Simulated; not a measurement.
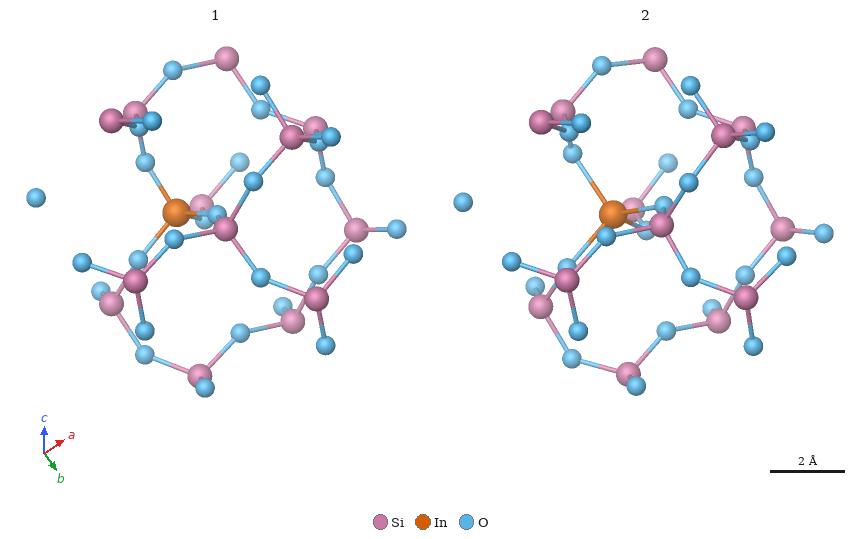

Two geometries of a defect cell of composition Si23InO48 (cell charge −1), drawn at one scale. One is the start of a relaxation, the other its converged end. The picture is a ball-and-stick view of the atoms within 5.0 Å of the atom that moves most (axes of the cell of the calculation (origin shifted)), seen from a free direction.

Level of theory: DFT, PBEsol, PAW, plane waves. (plane-wave cutoff 420 eV; k-point mesh 1 × 1 × 1; mesh shifted by (0.25, 0.25, 0.25); no spin polarisation; atoms relaxed in a fixed cell; force threshold 0.03 eV/Å; at most 80 steps)

Which of the two is the end point?

Structure 2 is the relaxed one. The atoms of the start lie slightly off their symmetric places, so part of the fall in energy undoes that. After 6 geometry steps the energy has fallen by 13.226 eV per cell of the calculation. Largest force component: 21 eV/Å at the start, 0.013 eV/Å at the end. An O atom moves most: 0.57 Å roughly along [3 1 0]. Largest moves by element: O 0.57 Å, Si 0.25 Å, In 0.18 Å. The cell doesn't change. Some distances before and after: In–O 1.608 → 2.008 Å, In–O 1.618 → 1.994 Å, In–O 1.658 → 2.008 Å, O–Si 1.544 → 1.620 Å. Bond angles that change, for instance: Si–O–In 145.9° → 124.7°, Si–O–In 142.8° → 124.8°, Si–O–In 143.8° → 127.1°.

Limits of the set-up: the cell is charged, on a uniform background, and energies carry no finite-size correction.

Run time: the PBEsol relaxation behind this (72 atoms in its input) took 4.6 s of wall time on one NVIDIA GB200 GPU, with 8 threads of Arm Neoverse V2. Command: `dft run in.yaml --threads 8 --pin off --max-ram 118750MiB --runs-dir r --events-out ev --progress --plain --backend cuda --devices 0, --max-vram 170GiB`. The host was shared, and the program was a development build.
